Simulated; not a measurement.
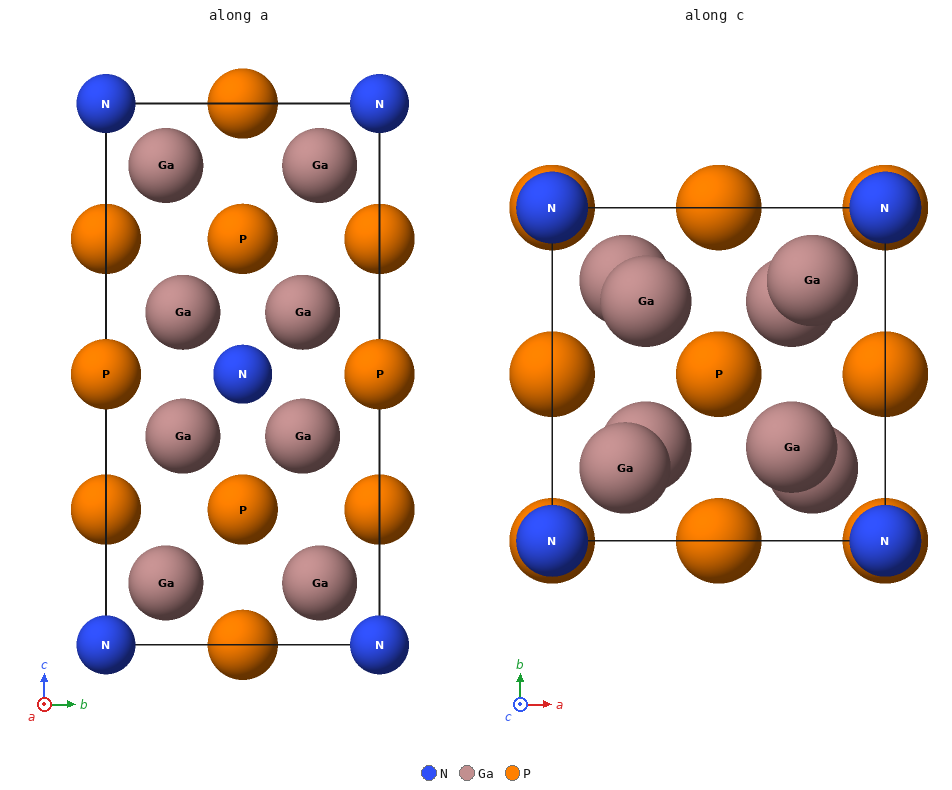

A spheres-only picture of a crystal structure, seen along the a axis and along the c axis. The parallelepiped is the conventional unit cell.

Ga₄P₃N, space group I-42m (No. 121), a = 5.22 Å, b = 5.22 Å, c = 10.34 Å, α = 90.00°, β = 90.00°, γ = 90.00°.

The numbers come from difference of finished runs, DFT, PBE0, plane waves, PAW, using a 420 eV plane-wave basis.

Question: Is it conducting or gapped at this level?

Answer: A semiconductor at this level, with a gap of 2.34 eV.

The cell started as a structure type filled with these elements by a generator (whether the compound takes this form wasn't checked). Earlier steps of the study may have refined or changed the cell and positions. It was the input of a calculation with the program.
